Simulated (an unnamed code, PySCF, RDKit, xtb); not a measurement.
# Solving CH5NO3, step by step, part 2 of 2

Given the formula CH5NO3 and nothing else, which arrangement of the atoms is the most stable in the gas at 298.15 K, and what are its properties?

xtb, the unnamed code and PySCF; isolated molecules. Earlier steps stand in the parts before.

**12. Free energies and the winner**

Energies in kcal/mol from c736a; G adds the thermal terms to the CCSD(T)/def2-SVP + MP2/def2-TZVPP - MP2/def2-SVP energy. The columns left of the relaxed level are at the tight-binding geometries.

| label | SMILES | spin | GFN2-xTB | HF/STO-3G | r2SCAN-D4/def2-SVP | B3LYP-D3(BJ)/def2-SVP | HF/def2-SVP | MP2/def2-SVP | CCSD(T)/def2-SVP + MP2/def2-TZVPP - MP2/def2-SVP | G | share at equilibrium | T1 |
| --- | --- | --- | --- | --- | --- | --- | --- | --- | --- | --- | --- | --- |
| c736a | NC(O)(O)O | singlet | 0.0 | 0.0 | 0.0 | 0.0 | 0.0 | 0.0 | 0.0 | 0.0 | 100.0 % | 0.010 |
| c413a | ONC(O)O | singlet | 40.9 | 26.1 | 47.8 | 45.3 | 50.8 | 49.2 | 45.5 | 46.8 | < 0.1 % | 0.010 |
| c990a | NOC(O)O | singlet | 42.2 | 23.0 | 51.2 | 45.9 | 50.1 | 50.9 | 46.7 | 47.1 | < 0.1 % | 0.011 |

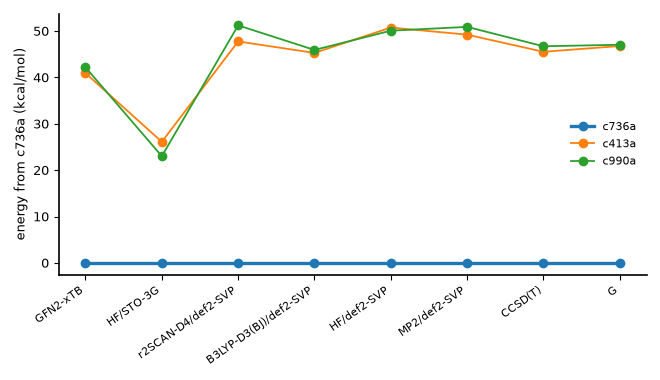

The finalists at each level, measured from c736a.

Lowest found: c736a, `NC(O)(O)O`, a singlet of point group C1. Bond lengths: C1–N2 1.438 Å, C1–O3 1.404 Å, C1–O4 1.386 Å, C1–O5 1.399 Å, N2–H6 1.021 Å, N2–H7 1.019 Å, O3–H8 0.967 Å, O4–H9 0.968 Å, O5–H10 0.966 Å. Some angles: N2–C1–O3 109.1°, N2–C1–O4 110.1°, N2–C1–O5 110.3°, O3–C1–O4 110.0°, O3–C1–O5 109.3°, O4–C1–O5 108.0°, C1–N2–H6 109.3°, C1–N2–H7 108.8°, C1–O3–H8 105.7°, C1–O4–H9 107.3°.

```xyz
10

C     0.6165   -0.8336    0.1308
N    -0.2968   -0.8853   -0.9791
O     1.2320   -2.0868    0.2787
O     1.5761    0.1424   -0.0866
O    -0.0677   -0.5119    1.3082
H     0.2135   -0.7030   -1.8441
H    -0.9891   -0.1459   -0.8697
H     0.7305   -2.6929   -0.2839
H     2.1530    0.1584    0.6911
H    -0.3155   -1.3494    1.7214
```

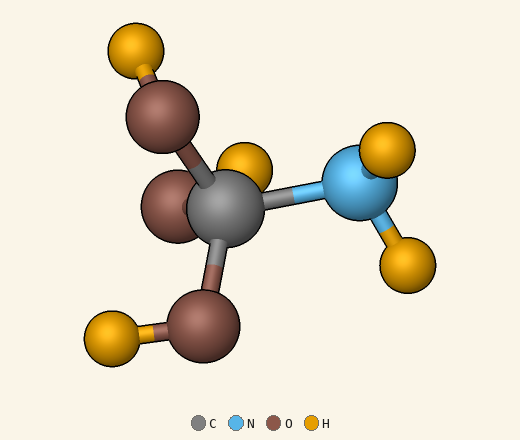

The lowest structure found, seen from a chosen angle (carbon grey, nitrogen blue, oxygen brown, hydrogen amber).

**13. Density, orbitals and dipole (PBE0/def2-TZVPD)**

input.yaml reads:

```yaml
crystal:
  periodic: [false, false, false]
  atoms:
    - {symbol: C, position_ang: [0.616521, -0.833559, 0.130764]}
    - {symbol: N, position_ang: [-0.296843, -0.885294, -0.979072]}
    - {symbol: O, position_ang: [1.231955, -2.086844, 0.278705]}
    - {symbol: O, position_ang: [1.576080, 0.142445, -0.086567]}
    - {symbol: O, position_ang: [-0.067735, -0.511895, 1.308209]}
    - {symbol: H, position_ang: [0.213518, -0.702966, -1.844061]}
    - {symbol: H, position_ang: [-0.989090, -0.145888, -0.869672]}
    - {symbol: H, position_ang: [0.730454, -2.692910, -0.283923]}
    - {symbol: H, position_ang: [2.152965, 0.158384, 0.691066]}
    - {symbol: H, position_ang: [-0.315470, -1.349405, 1.721441]}
basis:
  gaussian:
    orbitals: def2-TZVPD
hamiltonian:
  xc: {name: PBE0}
output:
  forces: true
  orbitals: {seedname: orbitals}
```

Started as:

```
dft run input.yaml --threads 2 --pin off --max-ram 4350MiB --events-out events.jsonl --progress --plain --runs-dir runs
```

The log of the run, cut to the lines that bear on the results:

```text
Warning: RAYON_NUM_THREADS=2 ignored (pool sized by the plan → 2); use --threads N
Functional definition: PBE0
  name "PBE0"
[...]
1160 factors; their error is unknown
[...]
mean field -8744.39130327 eV, -321.3504532339 hartree, gradient 1.5e-5 eV, S^2 0.000000; 0 other end points of the search recorded, 0 dependent functions left out
[...]
reference -8744.39134478 eV, -321.3504547592 hartree; 21, 21 occupied and 218, 218 virtual orbitals, 1160 factors
[...]
Atom 5 at     0.213518    -0.702966    -1.844061 Å, force    -0.129484    -0.078137     0.246204 eV/Å
Atom 6 at    -0.989090    -0.145888    -0.869672 Å, force     0.187864    -0.213395    -0.001316 eV/Å
Atom 7 at     0.730454    -2.692910    -0.283923 Å, force     0.136482     0.116759     0.146210 eV/Å
Atom 8 at     2.152965     0.158384     0.691066 Å, force    -0.119216     0.018265    -0.195417 eV/Å
Atom 9 at    -0.315470    -1.349405     1.721441 Å, force     0.038986     0.209202    -0.081260 eV/Å
Dipole moment:    -0.136583    -0.165084    -0.071476 e Å
```

It took 14 s on 2 threads of Intel Xeon at 2.50GHz (Skylake/Cascade Lake), shared host; peak memory 0.6 GiB.

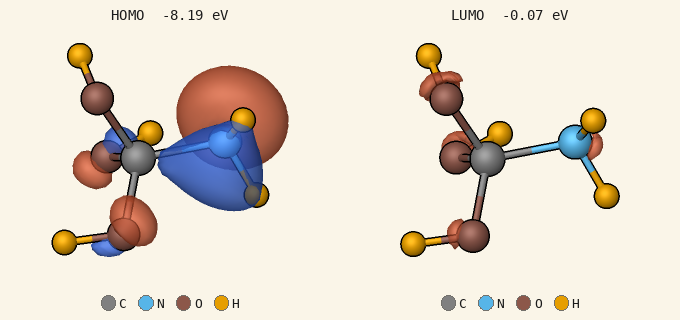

Frontier orbitals of this run, surfaces at ±0.2 Å^-3/2.

**14. Frequencies after a tight-binding relaxation (GFN2-xTB)**

start.xyz reads:

```xyz
10
c736a
C      0.616521    -0.833559     0.130764
N     -0.296843    -0.885294    -0.979072
O      1.231955    -2.086844     0.278705
O      1.576080     0.142445    -0.086567
O     -0.067735    -0.511895     1.308209
H      0.213518    -0.702966    -1.844061
H     -0.989090    -0.145888    -0.869672
H      0.730454    -2.692910    -0.283923
H      2.152965     0.158384     0.691066
H     -0.315470    -1.349405     1.721441
```

Started as:

```
xtb start.xyz --gfn 2 --ohess tight
```

The log of the run, cut to the lines that bear on the results:

```text
[...]
         ::                     SUMMARY                     ::
         :::::::::::::::::::::::::::::::::::::::::::::::::::::
         :: total energy             -19.818752527167 Eh    ::
         :: gradient norm              0.000098419910 Eh/a0 ::
         :: HOMO-LUMO gap             12.036220371969 eV    ::
         ::.................................................::
         :: SCC energy               -19.942980066761 Eh    ::
         :: -> isotropic ES            0.092516765889 Eh    ::
         :: -> anisotropic ES         -0.009823499979 Eh    ::
         :: -> anisotropic XC         -0.002575537982 Eh    ::
         :: -> dispersion             -0.004234178466 Eh    ::
         :: repulsion energy           0.124227539594 Eh    ::
         :: add. restraining           0.000000000000 Eh    ::
         :: total charge              -0.000000000000 e     ::
         :::::::::::::::::::::::::::::::::::::::::::::::::::::
[...]
          | TOTAL ENERGY              -19.818752527167 Eh   |
          | TOTAL ENTHALPY            -19.738096961651 Eh   |
          | TOTAL FREE ENERGY         -19.774546602989 Eh   |
          | GRADIENT NORM               0.000098435401 Eh/α |
[...]
```

Hardware: 2 threads of Intel Xeon at 2.50GHz (Skylake/Cascade Lake), shared host.

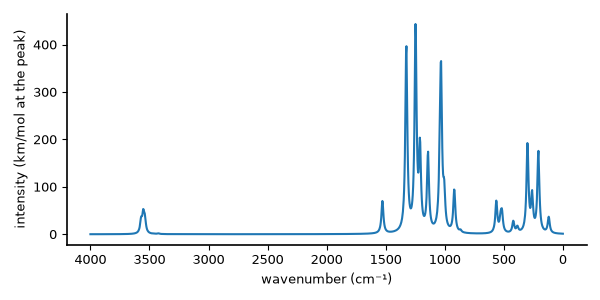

Harmonic infrared spectrum, unscaled, lines broadened by 10 cm⁻¹.

**15. Electronic excitations (TD-CAM-B3LYP/def2-SVPD)**

An in-house driver calls PySCF's response routines at TD-CAM-B3LYP/def2-SVPD; it has no typed input.

The log of the run:

```text
coarse grid: 8512 points
cycle   1  E = -320.9618312756  dE =  8.401e-01  |g| = 1.046e+00  |ddm| = 5.242e+00
cycle   2  E = -320.9065042398  dE =  5.533e-02  |g| = 1.232e+00  |ddm| = 6.523e+00
cycle   3  E = -321.1680492984  dE = -2.615e-01  |g| = 5.829e-02  |ddm| = 3.130e+00
cycle   4  E = -321.1685144147  dE = -4.651e-04  |g| = 3.223e-02  |ddm| = 1.830e-01
cycle   5  E = -321.1687225915  dE = -2.082e-04  |g| = 6.834e-03  |ddm| = 1.279e-01
cycle   6  E = -321.1687329995  dE = -1.041e-05  |g| = 5.802e-04  |ddm| = 1.733e-02
cycle   7  E = -321.1687331372  dE = -1.377e-07  |g| = 2.910e-04  |ddm| = 7.178e-03
final grid: 82688 points
cycle   8  E = -321.2327860657  dE = -3.000e-05  |g| = 2.523e-03  |ddm| = 7.318e-02
cycle   9  E = -321.2327863712  dE = -3.054e-07  |g| = 2.475e-03  |ddm| = 1.466e-02
cycle  10  E = -321.2327876294  dE = -1.258e-06  |g| = 2.679e-04  |ddm| = 6.013e-03
cycle  11  E = -321.2327876431  dE = -1.371e-08  |g| = 1.810e-04  |ddm| = 1.555e-03
cycle  12  E = -321.2327876498  dE = -6.670e-09  |g| = 1.972e-05  |ddm| = 4.108e-04
cycle  13  E = -321.2327876499  dE = -1.410e-10  |g| = 1.059e-05  |ddm| = 2.250e-04
converged SCF energy = -321.2327876499

Static polarisability (au): isotropic 37.804, principal 36.493 38.029 38.891

Singlet excitations
state   eV       nm        f      main configurations
  1   7.4177    167.1   0.04026   H->L 0.82, H->L+2 0.11
  2   7.8582    157.8   0.02072   H-1->L 0.86
  3   8.0663    153.7   0.04303   H-2->L 0.81
  4   8.5189    145.5   0.00225   H->L+3 0.38, H->L+2 0.31, H->L+1 0.10
  5   8.5797    144.5   0.02610   H-1->L+1 0.39, H-3->L 0.30
  6   8.9109    139.1   0.00465   H->L+2 0.38, H->L+3 0.31, H->L+4 0.16
  7   9.1625    135.3   0.01354   H->L+4 0.26, H->L+1 0.18, H-1->L+2 0.15
  8   9.2246    134.4   0.01641   H->L+1 0.24, H-1->L+2 0.16, H-1->L+1 0.15

Triplet excitations (Tamm-Dancoff, eV): 7.0917 7.5861 7.7618
```

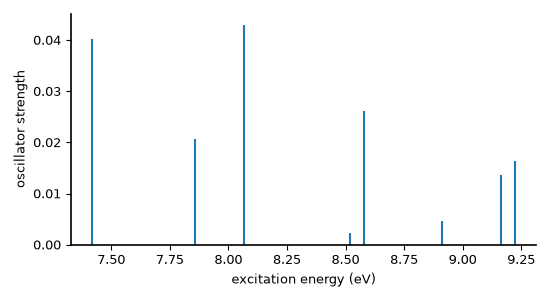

Vertical excitations as sticks.

The roots found:

| excited state | energy (eV) | strength |
| --- | --- | --- |
| 1 | 7.418 | 0.0403 |
| 2 | 7.858 | 0.0207 |
| 3 | 8.066 | 0.0430 |
| 4 | 8.519 | 0.0022 |
| 5 | 8.580 | 0.0261 |
| 6 | 8.911 | 0.0046 |
| 7 | 9.162 | 0.0135 |
| 8 | 9.225 | 0.0164 |

**16. NMR shieldings (GIAO PBE0/pcSseg-1)**

An in-house driver calls PySCF's response routines at GIAO PBE0/pcSseg-1; it has no typed input.

The log of the run:

```text
coarse grid: 8512 points
cycle   1  E = -320.9282494455  dE =  8.403e-01  |g| = 1.055e+00  |ddm| = 2.626e+00
cycle   2  E = -320.7893207869  dE =  1.389e-01  |g| = 1.409e+00  |ddm| = 1.377e+00
cycle   3  E = -321.1220147159  dE = -3.327e-01  |g| = 7.280e-02  |ddm| = 8.126e-01
cycle   4  E = -321.1227843457  dE = -7.696e-04  |g| = 3.891e-02  |ddm| = 7.145e-02
cycle   5  E = -321.1230831109  dE = -2.988e-04  |g| = 6.098e-03  |ddm| = 2.779e-02
cycle   6  E = -321.1230889717  dE = -5.861e-06  |g| = 2.520e-03  |ddm| = 5.036e-03
final grid: 82688 points
cycle   7  E = -321.1791242723  dE = -2.361e-05  |g| = 1.211e-02  |ddm| = 1.844e-02
cycle   8  E = -321.1790999086  dE =  2.436e-05  |g| = 1.688e-02  |ddm| = 1.618e-02
cycle   9  E = -321.1791488288  dE = -4.892e-05  |g| = 3.026e-04  |ddm| = 9.694e-03
cycle  10  E = -321.1791488431  dE = -1.426e-08  |g| = 1.399e-04  |ddm| = 3.047e-04
cycle  11  E = -321.1791488466  dE = -3.511e-09  |g| = 3.744e-05  |ddm| = 1.144e-04
cycle  12  E = -321.1791488468  dE = -2.358e-10  |g| = 1.229e-05  |ddm| = 2.887e-05
converged SCF energy = -321.1791488468

GIAO shielding tensors (ppm)
atom      isotropic    diamagn.    paramagn.     s11        s22        s33       span
  0 C       69.790     233.356    -163.566     60.634     72.037     76.700     16.066
  1 N      185.696     319.451    -133.755    141.143    163.077    252.868    111.725
  2 O      189.235     389.399    -200.164    119.765    151.492    296.448    176.684
  3 O      207.844     390.271    -182.427    161.083    191.231    271.219    110.135
  4 O      198.187     390.524    -192.337    115.813    196.925    281.822    166.009
  5 H       29.333      31.238      -1.905     24.176     26.671     37.151     12.975
  6 H       29.294      32.253      -2.959     23.940     26.653     37.288     13.347
  7 H       28.401      30.773      -2.372     21.845     26.076     37.281     15.436
  8 H       29.090      30.554      -1.464     22.295     25.355     39.621     17.326
  9 H       29.260      31.406      -2.145     22.872     25.950     38.959     16.088
```

Isotropic shieldings, averaged over atoms that the bond graph makes equivalent (absolute, not shifts):

| atoms | shielding (ppm) |
| --- | --- |
| C1 | 69.8 |
| N2 | 185.7 |
| O3, O4, O5 | 198.4 |
| H6, H7 | 29.31 |
| H8, H9, H10 | 28.92 |

**17. The cation at the same geometry (PBE0/def2-TZVPD)**

Changes to input.yaml since step 13:

```diff
@@ -4,3 +4,3 @@
     - {symbol: C, position_ang: [0.616521, -0.833559, 0.130764]}
-    - {symbol: N, position_ang: [-0.296843, -0.885294, -0.979072]}
+    - {symbol: "N", position_ang: [-0.296843, -0.885294, -0.979072]}
     - {symbol: O, position_ang: [1.231955, -2.086844, 0.278705]}
@@ -14,8 +14,5 @@
 basis:
-  gaussian:
-    orbitals: def2-TZVPD
-hamiltonian:
-  xc: {name: PBE0}
-output:
-  forces: true
-  orbitals: {seedname: orbitals}
+  gaussian: {orbitals: def2-TZVPD}
+total_charge: 1
+magnetization: {spin_polarized: true, initial_magnetization: 1}
+hamiltonian: {xc: pbe0}
```

Started as:

```
dft run input.yaml --threads 2 --pin off --max-ram 4350MiB --events-out events.jsonl --progress --plain --runs-dir runs
```

The log of the run, cut to the lines that bear on the results:

```text
Warning: RAYON_NUM_THREADS=2 ignored (pool sized by the plan → 2); use --threads N
[... 2 set-up lines as earlier in the session ...]
[...]
1160 factors; their error is unknown
[...]
mean field -8733.74581756 eV, -320.9592388499 hartree, gradient 1.5e-5 eV, S^2 0.756958; 6 other end points of the search recorded, 0 dependent functions left out
reference -8733.74585506 eV, -320.9592402280 hartree; 21, 20 occupied and 218, 219 virtual orbitals, 1160 factors
Total energy: -8733.74585506 eV, -320.9592402280 hartree
```

Run time: 43 s. Hardware: 2 threads of Intel Xeon at 2.50GHz (Skylake/Cascade Lake), shared host; peak memory 0.73 GiB.

Difference from the parent: 10.65 eV.

**18. The anion at the same geometry (PBE0/def2-TZVPD)**

input.yaml reads:

```yaml
crystal:
  periodic: [false, false, false]
  atoms:
    - symbol: C
      position_ang: [0.616521, -0.833559, 0.130764]
    - symbol: N
      position_ang: [-0.296843, -0.885294, -0.979072]
    - symbol: O
      position_ang: [1.231955, -2.086844, 0.278705]
    - symbol: O
      position_ang: [1.576080, 0.142445, -0.086567]
    - symbol: O
      position_ang: [-0.067735, -0.511895, 1.308209]
    - symbol: H
      position_ang: [0.213518, -0.702966, -1.844061]
    - symbol: H
      position_ang: [-0.989090, -0.145888, -0.869672]
    - symbol: H
      position_ang: [0.730454, -2.692910, -0.283923]
    - symbol: H
      position_ang: [2.152965, 0.158384, 0.691066]
    - symbol: H
      position_ang: [-0.315470, -1.349405, 1.721441]
basis:
  gaussian: {orbitals: def2-TZVPD}
total_charge: -1
magnetization: {spin_polarized: true, initial_magnetization: 1}
hamiltonian: {xc: {name: PBE0}}
scf: {lower_state_search: off}
```

Started as:

```
dft run input.yaml --threads 2 --pin off --max-ram 4350MiB --events-out events.jsonl --progress --plain --runs-dir runs
```

The log of the run, cut to the lines that bear on the results:

```text
Warning: RAYON_NUM_THREADS=2 ignored (pool sized by the plan → 2); use --threads N
[... 2 set-up lines as earlier in the session ...]
[...]
1160 factors; their error is unknown
[...]
a density is far from that of the atoms, so the factors are made again for it
1664 factors; integrals over basis functions are off by at most 1.0e-3 eV
[...]
mean field -8743.50957209 eV, -321.3180502105 hartree, gradient 2.3e-6 eV, S^2 0.750244; 0 other end points of the search recorded, 0 dependent functions left out
reference -8743.50960124 eV, -321.3180512820 hartree; 22, 21 occupied and 217, 218 virtual orbitals, 1664 factors
Total energy: -8743.50960124 eV, -321.3180512820 hartree
Checks for a lower state left out: stability, starts, cluster_reference, orbital_swaps, neighbouring_geometries, increment
```

Run time: 24 s. Hardware: 2 threads of Intel Xeon at 2.50GHz (Skylake/Cascade Lake), shared host; peak memory 0.76 GiB.

Parent less the species with the added electron: -0.88 eV. The extra electron isn't bound at this geometry, so the number measures the basis, not the molecule.

**19. The triplet at the same geometry (PBE0/def2-TZVPD)**

Changes to input.yaml since step 18:

```diff
@@ -25,5 +25,3 @@
   gaussian: {orbitals: def2-TZVPD}
-total_charge: -1
-magnetization: {spin_polarized: true, initial_magnetization: 1}
+magnetization: {spin_polarized: true, initial_magnetization: 2}
 hamiltonian: {xc: {name: PBE0}}
-scf: {lower_state_search: off}
```

Started as:

```
dft run input.yaml --threads 2 --pin off --max-ram 4350MiB --events-out events.jsonl --progress --plain --runs-dir runs
```

The log of the run, cut to the lines that bear on the results:

```text
Warning: RAYON_NUM_THREADS=2 ignored (pool sized by the plan → 2); use --threads N
[... 2 set-up lines as earlier in the session ...]
[...]
1160 factors; their error is unknown
[...]
mean field -8737.58548205 eV, -321.1003439171 hartree, gradient 2.4e-5 eV, S^2 2.003698; 4 other end points of the search recorded, 0 dependent functions left out
reference -8737.58551963 eV, -321.1003452981 hartree; 22, 20 occupied and 217, 219 virtual orbitals, 1160 factors
Total energy: -8737.58551963 eV, -321.1003452981 hartree
```

Wall time 30 s (2 threads of Intel Xeon at 2.50GHz (Skylake/Cascade Lake), shared host); peak memory 0.72 GiB.

It lies 6.81 eV above the singlet.

**20. Summary of results**

What follows sums up all 2 parts.

| quantity | value |
| --- | --- |
| lowest structure found | NC(O)(O)O, singlet, C1 |
| next finalist | ONC(O)O, singlet, 46.8 kcal/mol higher in G |
| share at equilibrium, among the finalists | 100.0 % |
| funnel | 37 starts, 34 minima at GFN2-xTB, 8 screening runs, 3 relaxed, 3 ranked |
| harmonic wavenumbers, lowest and highest (B3LYP-D3(BJ)/def2-SVP) | 96 and 3833 cm⁻¹ |
| rotational constants, same geometry | 0.1817, 0.1785, 0.175 cm⁻¹ |
| dipole moment (PBE0/def2-TZVPD) | 1.08 D |
| HOMO energy (PBE0/def2-TZVPD) | -8.19 eV |
| LUMO energy (PBE0/def2-TZVPD) | -0.07 eV |
| HOMO–LUMO gap (PBE0/def2-TZVPD) | 8.11 eV |
| lowest excitation (TD-CAM-B3LYP/def2-SVPD) | 7.42 eV (f = 0.040) |
| strongest of the states computed, same level | 8.07 eV (f = 0.043) |
| lowest triplet excitation, same level, Tamm-Dancoff | 7.09 eV |
| vertical ionisation energy | 10.65 eV |
| vertical electron affinity | -0.88 eV (unbound: the value depends on the basis) |
| vertical triplet less singlet | +6.81 eV |

**Reading.** `NC(O)(O)O` comes out lowest. The margin of 46.8 kcal/mol over the next finalist is beyond the usual error of the last level; it says nothing of structures that weren't ranked. GFN2-xTB, HF/STO-3G, r2SCAN-D4/def2-SVP, B3LYP-D3(BJ)/def2-SVP, HF/def2-SVP and MP2/def2-SVP already put its bonding pattern lowest among the structures in one piece. A loose complex, N=C(O)O.O, lay -5.3 kcal/mol from the best structure in one piece at the screening level; it was neither relaxed nor ranked, and may be the true minimum. The search is not exhaustive (a finite list of starts, one conformer a finalist), so a lower isomer can't be ruled out. Patterns outside the rules of the enumeration were met only by chance. The lowest isomer need not be the one that is made and kept in a bottle, which depends on barriers.
